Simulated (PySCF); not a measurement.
**Geometry relaxation of C3H5FGe**

C3H5FGe, computed with PBE0-D3(BJ)/def2-SVP geometry optimisation, gas phase (PySCF 2.14.0).

It belongs to a series of runs on one base structure; here: H on Ge replaced by CH2F.

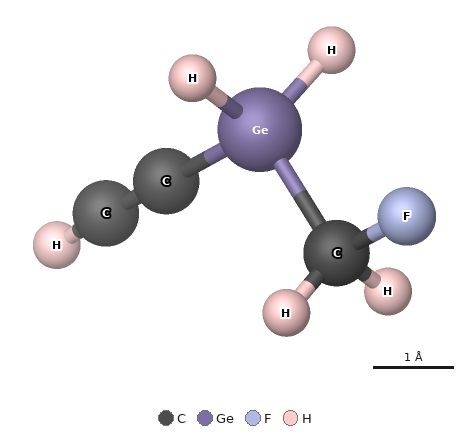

The starting structure (ball-and-stick view, seen at a tilt). Sticks mark near contacts. Bond lengths as drawn: C–C 1.22 Å, C–F 1.41 Å, C–Ge 1.91 to 1.96 Å, C–H 1.04 to 1.10 Å and Ge–H 1.48 to 1.51 Å.

**The input**
```
{"job": {"xc": "PBE0", "basis": "def2-SVP", "d3": "d3bj", "grid": 1, "shake": 0.01, "kind": "geom"}, "charge": 0, "multiplicity": 1}
C      2.510870     0.047680    -1.029190
C      1.452090    -0.288640    -0.532930
Ge    -0.198950    -0.826450     0.253870
C     -1.326210     0.771600     0.369000
F     -2.556870     0.389620     0.939000
H      3.392250     0.385640    -1.476370
H      0.104900    -1.369990     1.630840
H     -0.792020    -1.880510    -0.590860
H     -0.937900     1.566390     1.016100
H     -1.597730     1.183740    -0.600510
```

The first line tells a small driver script what to run in PySCF; the rest is the geometry in Å.

Run as:
```bash
OMP_NUM_THREADS=1 python <driver script> task.json out
```

**The program's output**
```
step   0  E = -2293.15521404  max force = 0.029745
step   1  E = -2293.15897192  max force = 0.018111
step   2  E = -2293.15978850  max force = 0.003575
step   3  E = -2293.15999309  max force = 0.002433
step   4  E = -2293.16007010  max force = 0.001280
step   5  E = -2293.16007980  max force = 0.000612
step   6  E = -2293.16008783  max force = 0.000403
optimisation converged
```

**Trajectory as extended XYZ (Å, eV, eV/Å), 7 frames, from step=0 to step=6**
```
10
Properties=species:S:1:pos:R:3:forces:R:3 step=0 energy=-62399.93173
C     2.5109    0.0477   -1.0292   -1.2822  -0.2852   0.5389
C     1.4521   -0.2886   -0.5329    0.1088  -0.0646  -0.0170
Ge   -0.1989   -0.8265    0.2539    0.7401   0.9562   0.2635
C    -1.3262    0.7716    0.3690   -1.5295  -0.3069   0.7187
F    -2.5569    0.3896    0.9390    0.5212  -0.1077  -0.0882
H     3.3923    0.3856   -1.4764    1.2047   0.3590  -0.5526
H     0.1049   -1.3700    1.6308    0.0093  -0.1155   0.4385
H    -0.7920   -1.8805   -0.5909   -0.5944  -0.7502  -0.6769
H    -0.9379    1.5664    1.0161    0.4540   0.0802  -0.0778
H    -1.5977    1.1837   -0.6005    0.3680   0.2347  -0.5472
10
Properties=species:S:1:pos:R:3:forces:R:3 step=1 energy=-62400.03399
C     2.5731    0.7693   -0.8378    0.9313   0.2856  -0.4401
C     1.6387    0.2215   -0.2990   -0.7575  -0.2156   0.3474
Ge    0.1206   -0.5822    0.5233   -0.1611  -0.4067  -0.0536
C    -1.3694    0.6909    0.7609    0.2653  -0.0773  -0.0579
F    -2.4205   -0.0363    1.2766    0.0390   0.1902  -0.0227
H     3.4508    1.1929   -1.3125   -0.3059  -0.0351   0.1294
H     0.5190   -1.1502    1.9023    0.0075   0.0553  -0.1316
H    -0.4208   -1.7252   -0.3852    0.2021   0.2299   0.1781
H    -1.0880    1.5074    1.4498   -0.1285  -0.0529  -0.0351
H    -1.6455    1.1240   -0.2158   -0.0921   0.0266   0.0860
10
Properties=species:S:1:pos:R:3:forces:R:3 step=2 energy=-62400.05621
C     2.5573    0.7681   -0.8326   -0.0178  -0.1542   0.0677
C     1.6201    0.2075   -0.2944    0.0494   0.1839  -0.0865
Ge    0.1147   -0.6101    0.5247   -0.1087  -0.1002   0.0145
C    -1.3509    0.6918    0.7526    0.0864  -0.0312  -0.0236
F    -2.4221    0.0093    1.2791   -0.0794  -0.0158   0.0387
H     3.4128    1.2208   -1.3025   -0.0322   0.0517  -0.0060
H     0.5255   -1.1686    1.8944    0.0081   0.0074   0.0098
H    -0.3954   -1.7458   -0.3776    0.0356   0.0141   0.0093
H    -1.0679    1.5084    1.4362    0.0440   0.0232  -0.0123
H    -1.6360    1.1309   -0.2175    0.0147   0.0211  -0.0117
10
Properties=species:S:1:pos:R:3:forces:R:3 step=3 energy=-62400.06178
C     2.5375    0.7715   -0.8275   -0.0999  -0.1249   0.0877
C     1.6037    0.2014   -0.2932    0.0697   0.1251  -0.0750
Ge    0.1063   -0.6339    0.5267   -0.0047   0.0006   0.0310
C    -1.3349    0.6904    0.7471   -0.0267  -0.0195   0.0056
F    -2.4246    0.0440    1.2858   -0.0103   0.0125   0.0062
H     3.3767    1.2529   -1.2949    0.0288   0.0472  -0.0290
H     0.5231   -1.1825    1.8975    0.0048  -0.0057   0.0216
H    -0.3905   -1.7704   -0.3729   -0.0123  -0.0446  -0.0360
H    -1.0274    1.5080    1.4190    0.0412   0.0116   0.0012
H    -1.6117    1.1308   -0.2251    0.0095  -0.0024  -0.0133
10
Properties=species:S:1:pos:R:3:forces:R:3 step=4 energy=-62400.06387
C     2.5161    0.7773   -0.8237   -0.0294  -0.0123   0.0230
C     1.5870    0.1975   -0.2939    0.0103   0.0109  -0.0177
Ge    0.0993   -0.6570    0.5286    0.0369   0.0221   0.0104
C    -1.3201    0.6889    0.7432   -0.0658  -0.0066   0.0188
F    -2.4241    0.0814    1.2978    0.0210   0.0183  -0.0044
H     3.3410    1.2863   -1.2893    0.0151   0.0056  -0.0118
H     0.5229   -1.1967    1.9019   -0.0025  -0.0084   0.0027
H    -0.3912   -1.7988   -0.3703   -0.0103  -0.0170  -0.0146
H    -0.9827    1.5073    1.4009    0.0205  -0.0003   0.0004
H    -1.5902    1.1261   -0.2327    0.0042  -0.0124  -0.0068
10
Properties=species:S:1:pos:R:3:forces:R:3 step=5 energy=-62400.06414
C     2.5114    0.7799   -0.8254   -0.0026   0.0114   0.0036
C     1.5832    0.1982   -0.2964   -0.0051  -0.0091  -0.0036
Ge    0.0990   -0.6604    0.5285    0.0180   0.0124   0.0016
C    -1.3189    0.6880    0.7447   -0.0315  -0.0066   0.0147
F    -2.4228    0.0893    1.3074    0.0196   0.0140  -0.0038
H     3.3346    1.2924   -1.2910    0.0022  -0.0050  -0.0037
H     0.5258   -1.2001    1.9011   -0.0023  -0.0063  -0.0011
H    -0.3926   -1.8037   -0.3700   -0.0017  -0.0020  -0.0039
H    -0.9719    1.5075    1.3964    0.0058   0.0003  -0.0028
H    -1.5898    1.1212   -0.2329   -0.0025  -0.0091  -0.0011
10
Properties=species:S:1:pos:R:3:forces:R:3 step=6 energy=-62400.06436
C     2.5058    0.7834   -0.8302    0.0145   0.0207  -0.0094
C     1.5789    0.1997   -0.3017   -0.0104  -0.0174   0.0059
Ge    0.0995   -0.6626    0.5278   -0.0075  -0.0020  -0.0027
C    -1.3181    0.6867    0.7488    0.0174  -0.0008   0.0024
F    -2.4180    0.0969    1.3253    0.0017  -0.0017   0.0053
H     3.3284    1.2971   -1.2964   -0.0064  -0.0085   0.0011
H     0.5318   -1.2041    1.8982   -0.0019  -0.0021  -0.0033
H    -0.3945   -1.8068   -0.3699    0.0056   0.0098   0.0038
H    -0.9607    1.5094    1.3909   -0.0058   0.0039  -0.0059
H    -1.5950    1.1125   -0.2303   -0.0071  -0.0020   0.0028
```

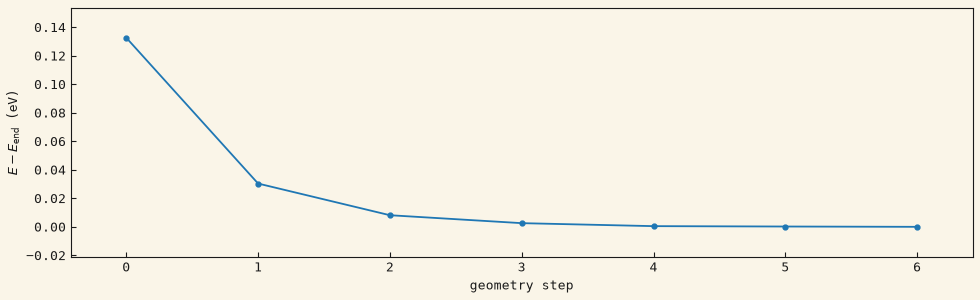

Progress of the relaxation, step by step (steps are counted from 0).

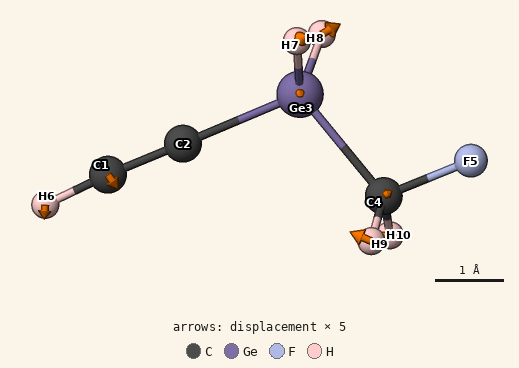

The starting structure with the displacements as orange arrows, magnified 5 times (ball-and-stick view, seen at a tilt). The two geometries are laid on each other by the best rigid fit. The atom that moves furthest after the best rigid fit is H10 (0.089 Å). By element the largest moves are H 0.089 Å, C 0.056 Å, Ge 0.020 Å, F 0.016 Å. Among the contacts that change: Ge3–H8 1.475 → 1.536 Å, C4–F5 1.409 → 1.375 Å, C1–H6 1.045 → 1.076 Å, Ge3–H7 1.511 → 1.536 Å. Among the angles that change: F5–C4–H10 104.2° → 109.7°, Ge3–C4–H9 115.0° → 110.1°, F5–C4–H9 105.5° → 109.6°. Over 6 geometry steps the energy falls by 0.133 eV. Largest force component: 1.5 eV/Å at the start, 0.021 eV/Å at the end. (Atoms are counted from 1 in the order of the input.)

**Summary**

| quantity | value |
| --- | --- |
| outcome | converged |
| total energy | −2293.160088 hartree |
| dipole moment | 1.59 D |
| point group | Cs |
| hardware | 1 CPU thread, shared host |
| wall time | 46 s |
| peak memory | 0.46 GiB |

Hardware: one thread of Intel Xeon Platinum 8259CL. The machine was shared with other jobs.
